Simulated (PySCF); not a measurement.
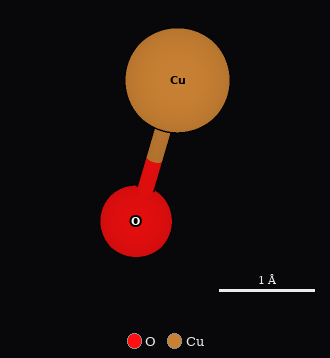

**Figure 1.** The input geometry (ball-and-stick view, seen at an oblique angle). Sticks mark near contacts. Bond lengths as drawn: Cu–O 1.81 Å.

# Run report: CuO (charge +1), single-point calculation

- system: CuO, charge +1, multiplicity 3
- method: UKS B2PLYP/def2-TZVPP (PySCF 2.14.0)

The geometry comes from this level: PBE0-D4/def2-TZVPP.

### Log
```
WARN: HOMO -0.183553663812292 >= LUMO -0.193478058608371
converged SCF energy = -1714.81348743514  <S^2> = 2.0147933  2S+1 = 3.009846
<class 'pyscf.dft.uks.UKS'> wavefunction is stable in the internal stability analysis
E(UMP2) = -1715.57846928646  E_corr = -0.76498185131577
E(SCS-UMP2) = -1715.49932261924  E_corr = -0.685835184097417
Total energy: -1715.02003253 Eh
```

This output came from the following input.

### Input
```python
import json, numpy as np
from pyscf import gto, scf, dft, mp, cc, lib
mol = gto.M(atom="""
O     -0.000000    -0.000000    -0.098346
Cu     0.000000    -0.000000     1.711316
""", basis='def2-TZVPP', charge=1, spin=2, verbose=3, max_memory=4000)
def mean_field(mol):
    mf = dft.UKS(mol, xc='0.53*HF + 0.47*B88, 0.73*LYP')
    mf.grids.level = 3
    mf.conv_tol = 1e-9; mf.chkfile = None; mf.max_cycle = 100
    return mf
last = {}
def solved(mol):
    mf = mean_field(mol); mf.kernel(last.get('dm'))
    if not mf.converged: mf = mf.newton().run(mf.mo_coeff, mf.mo_occ).undo_soscf()
    for _ in range(2 if mol.verbose or not last else 0):   # follow an internal instability downhill
        mo, _, stable, _ = mf.stability(return_status=True)
        if stable: break
        mf.kernel(mf.make_rdm1(mo, mf.mo_occ))
        if not mf.converged: mf = mf.newton().run(mf.mo_coeff, mf.mo_occ).undo_soscf()
    assert mf.converged
    last['dm'] = mf.make_rdm1()
    return mf
out = {}
def energy(mol, gradient=False):
    mf = out['mf'] = solved(mol)
    ks = mf.to_hf(); ks.converged = True   # keeps the Kohn-Sham orbitals and their energies
    e = mf.e_tot + 0.27 * mp.MP2(ks, frozen=10).kernel()[0]
    out.update(e=e, ref=mf.e_tot)
    if not gradient: return e
    return e, mf.nuc_grad_method().kernel()
print('Total energy: %.8f Eh' % energy(mol))
mf = out.pop('mf')
out['s2'] = mf.spin_square()[0]
out['x'] = mol.atom_coords(unit='angstrom').tolist()
json.dump(out, open('result.json', 'w'))
```

Run as:
```bash
OMP_NUM_THREADS=2 python input.py
```

### Results in brief

```csv
quantity,value
outcome,converged
total energy,−46668.0725 eV
mean-field energy,−46662.4521 eV
⟨S²⟩,2.015
SCF solution under orbital rotations,stable
hardware,"2 threads of Intel Xeon @ 2.70GHz, 189 GiB of memory available, shared host"
wall time,16 s (CPU time 42 s)
peak memory,1.4 GiB
```
